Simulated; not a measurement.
Consider RhS2 (1T sheet).

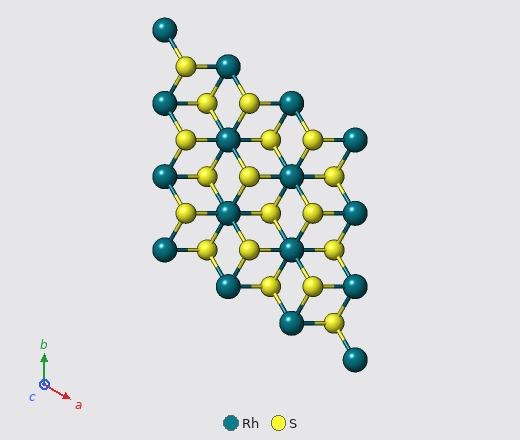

The structure (rhodium blue, sulfur yellow). 3×3×1 cells are drawn. Some periodic images of atoms are drawn too.

The cell holds 3 atoms: 1 Rh and 2 S. Cell: a = 3.456 Å, b = 3.456 Å, c = 29.617 Å, α = 90.0°, β = 90.0°, γ = 120.0°. Vacuum lies along c.

```xyz
3
Lattice="0.0000 2.4438 2.4438 2.4438 -2.4438 0.0000 17.0995 17.0995 -17.0995" Properties=species:S:1:pos:R:3
Rh    5.4584    5.4584   -5.4584
S     7.7803    5.3366   -5.3366
S     5.5803    5.5803   -3.1365
```

The structure was relaxed with LDA. The structure was generated from a model, not taken from a measurement. The runs that relaxed it are not among those shown. The program's search for lower electronic states was switched off, so nothing shows that the state found is the lowest. PAW set soft_2, made with PBE.

A constrained-RPA run (non-magnetic LDA; Rh t2g + anion p, bands v9 to v1, 6×6×1 mesh, medium accuracy) builds 9 functions on bands 6.4 eV wide, with 17.0 electrons in the window. The bare on-site interaction is 15.9 eV and the bare J 0.63 eV.

Question: What U and J survive the screening?

On the Rh t2g shell, U = 3.82 eV (24 % of the bare value), U′ = 2.89 eV, J = 0.45 eV.

The parent state is non-magnetic and the interaction static (zero frequency); U depends on the window and the orbitals, so it belongs to this model alone. A window that holds the anion p bands defines a model with explicit ligands; its U belongs to that model and is not the U of DFT+U.

Measured cost: 2 min on 8 threads of Arm Neoverse V2, shared host (SCF and constrained RPA, LDA, RhS2, 3 atoms, k-mesh 12×12×1, cutoff 420 eV, screening k-mesh 6×6×1).

[Paths, hosts, dates, memory and timing lines, banners, echoed tables and standing remarks are left out of the program output.]

[Logs are printed without paths, hosts, clocks, repeated set-up lines and the standing remarks that a program may print on its own settings, such as how far it seeks lower states.]

[Runs of the session that timed out or met a known fault of the program may be left out.]

[Hosts, paths, dates, database ids (printed as entryN), source tags and the programs' standing remarks are cut or masked in the printed files.]
